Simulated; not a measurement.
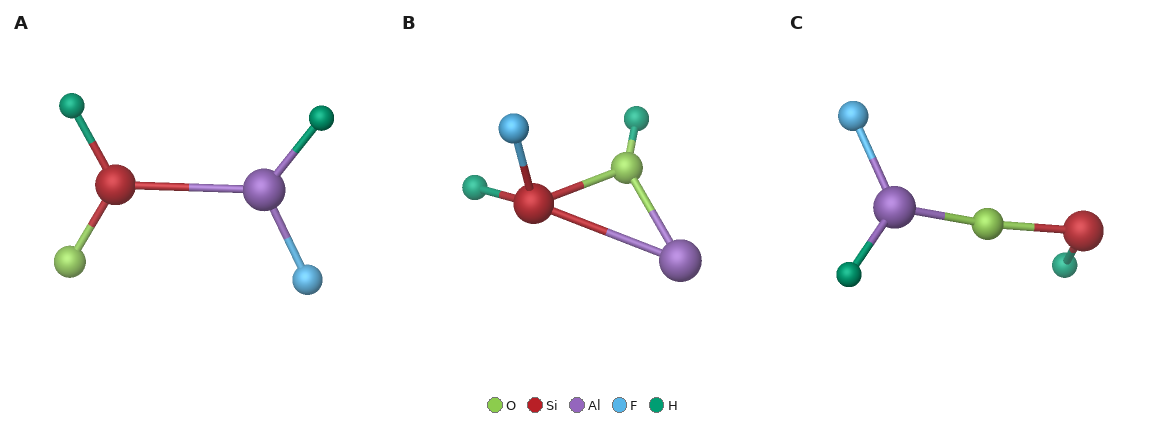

3 stationary structures of one formula. Geometries: PBE-D4/def2-SVP. Electronic energies: PBE-D4/def2-SVP, without zero-point energy. No frequency run is at hand to confirm each as a minimum.

> Rank them by energy, lowest first.

C is lowest (C1); B lies 0.977 eV above it (C1), A lies 1.456 eV above it (Cs).

Time and hardware: 3 timed runs behind this (inputs of 6 atoms) took 10 to 55 s of wall time each, on 2 threads of Arm Neoverse V2. The hosts were shared, and the program was a development build.
